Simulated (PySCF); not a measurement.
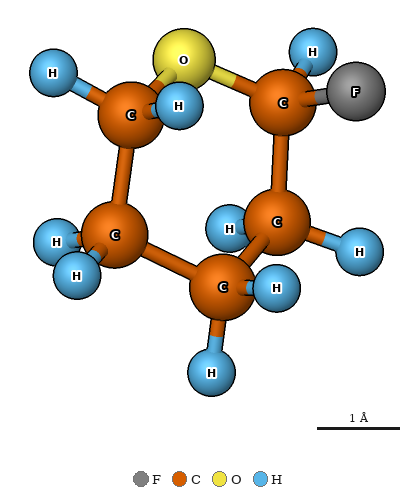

*The input geometry (ball-and-stick view, seen at a tilt).*

## NMR shielding calculation, with input and output: C$_{5}$H$_{9}$FO

C$_{5}$H$_{9}$FO, computed with GIAO PBE0/pcSseg-1 NMR shielding, non-relativistic, IEF-PCM cyclohexane (PySCF 2.14.0).

The geometry comes from this level: PBE0-D3(BJ)/def2-SVP. Figures and captions count atoms from 1; the log counts them from 0 in places.

Output
```
coarse grid: 13184 points
cycle   1  E = -370.4249897994  dE =  9.100e-01  |g| = 7.023e-01  |ddm| = 3.407e+00
cycle   2  E = -370.3675083945  dE =  5.748e-02  |g| = 9.370e-01  |ddm| = 1.041e+00
cycle   3  E = -370.5123892457  dE = -1.449e-01  |g| = 6.563e-02  |ddm| = 6.203e-01
cycle   4  E = -370.5130359953  dE = -6.467e-04  |g| = 3.222e-02  |ddm| = 6.231e-02
cycle   5  E = -370.5132546183  dE = -2.186e-04  |g| = 7.115e-03  |ddm| = 2.785e-02
cycle   6  E = -370.5132625915  dE = -7.973e-06  |g| = 2.677e-03  |ddm| = 6.240e-03
final grid: 127200 points
cycle   7  E = -370.5745821548  dE = -3.989e-05  |g| = 1.245e-02  |ddm| = 2.936e-02
cycle   8  E = -370.5745516095  dE =  3.055e-05  |g| = 1.815e-02  |ddm| = 1.894e-02
cycle   9  E = -370.5746109618  dE = -5.935e-05  |g| = 1.025e-03  |ddm| = 1.158e-02
cycle  10  E = -370.5746111698  dE = -2.081e-07  |g| = 3.336e-04  |ddm| = 1.056e-03
cycle  11  E = -370.5746111909  dE = -2.108e-08  |g| = 7.767e-05  |ddm| = 3.016e-04
cycle  12  E = -370.5746111917  dE = -7.409e-10  |g| = 3.181e-05  |ddm| = 5.858e-05
cycle  13  E = -370.5746111918  dE = -1.544e-10  |g| = 3.909e-06  |ddm| = 2.399e-05
```

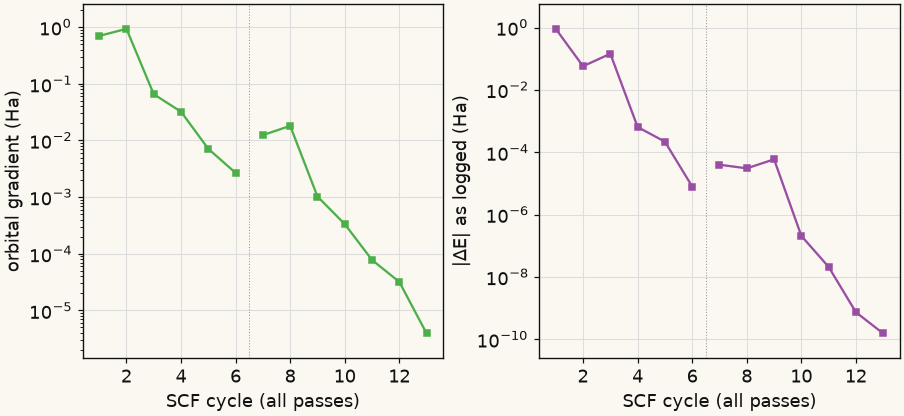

*Convergence of the self-consistent field: orbital gradient and size of the energy change against the SCF cycle. The dotted line marks the change from a coarse to the final integration grid.*

The first 6 cycles use a coarse grid, the final grid takes over at cycle 7, and the field converges after 13 cycles in all.

```
converged SCF energy = -370.5746111918

GIAO shielding tensors (ppm)
atom      isotropic    diamagn.    paramagn.     s11        s22        s33       span
  0 F      340.459     476.299    -135.839    243.434    369.018    408.926    165.491
  1 C       76.929     241.212    -164.282     51.302     74.518    104.969     53.667
  2 C      152.706     248.845     -96.139    138.345    155.469    164.305     25.960
  3 C      165.340     246.360     -81.020    156.046    166.969    173.006     16.960
  4 C      157.663     248.027     -90.364    150.832    156.893    165.266     14.434
  5 C      122.820     243.972    -121.151     97.589    114.352    156.520     58.931
  6 O      249.056     396.571    -147.515    174.798    249.967    322.404    147.606
  7 H       25.768      27.914      -2.145     22.750     24.183     30.372      7.621
  8 H       29.808      30.287      -0.479     26.627     27.550     35.246      8.618
  9 H       29.627      29.375       0.252     26.225     27.084     35.571      9.346
 10 H       29.792      29.395       0.397     24.945     27.353     37.078     12.133
 11 H       29.443      30.237      -0.794     26.006     27.843     34.478      8.472
 12 H       29.633      30.017      -0.383     25.848     27.754     35.297      9.449
 13 H       29.977      29.311       0.666     25.932     27.278     36.720     10.789
 14 H       27.635      28.266      -0.632     22.958     26.684     33.262     10.304
 15 H       27.281      29.370      -2.089     23.112     26.507     32.224      9.113
```

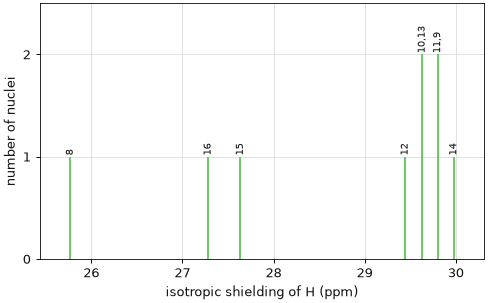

*Isotropic shieldings of the hydrogen nuclei in this fixed geometry, labelled by atom number; shielding grows to the right, so chemical shift grows to the left.*

The least shielded is H8 (25.8 ppm), the most shielded H14 (30.0 ppm).

This output came from the following input.

The input
```
{"job": {"xc": "PBE0", "basis": "pcSseg-1", "solvent": "cyclohexane", "kind": "nmr", "pop": false}, "charge": 0, "multiplicity": 1}
F      1.194479     1.767211     0.595133
C      1.094415     0.932769    -0.505201
C      1.272911    -0.497841    -0.030360
C      0.085108    -0.933864     0.819025
C     -1.211662    -0.652736     0.067272
C     -1.250458     0.797529    -0.380392
O     -0.104411     1.146315    -1.141409
H      1.878961     1.237298    -1.216510
H      1.358154    -1.135440    -0.925816
H      2.221716    -0.575640     0.521487
H      0.168325    -1.999467     1.082688
H      0.092904    -0.368770     1.766164
H     -1.277606    -1.305420    -0.820462
H     -2.092249    -0.868185     0.693516
H     -2.112330     0.998149    -1.031915
H     -1.325856     1.467038     0.495371
```

The first line tells a small driver script what to run in PySCF; the rest is the geometry in Å.

Command:
```bash
OMP_NUM_THREADS=1 python <driver script> task.json out
```

Summary

| quantity | value |
| --- | --- |
| outcome | converged |
| total energy | −370.574611 hartree |
| HOMO | −7.79 eV |
| LUMO | 1.47 eV |
| dipole moment | 2.17 D |
| isotropic shielding, F | 340.5 ppm |
| isotropic shielding, C | 76.9 to 165.3 ppm |
| isotropic shielding, O | 249.1 ppm |
| isotropic shielding, H | 25.8 to 30.0 ppm |
| hardware | 1 CPU thread, shared host |
| wall time | 20 s |
| peak memory | 0.91 GiB |

Hardware used: one thread of Arm Neoverse V2. The machine was shared with other jobs.
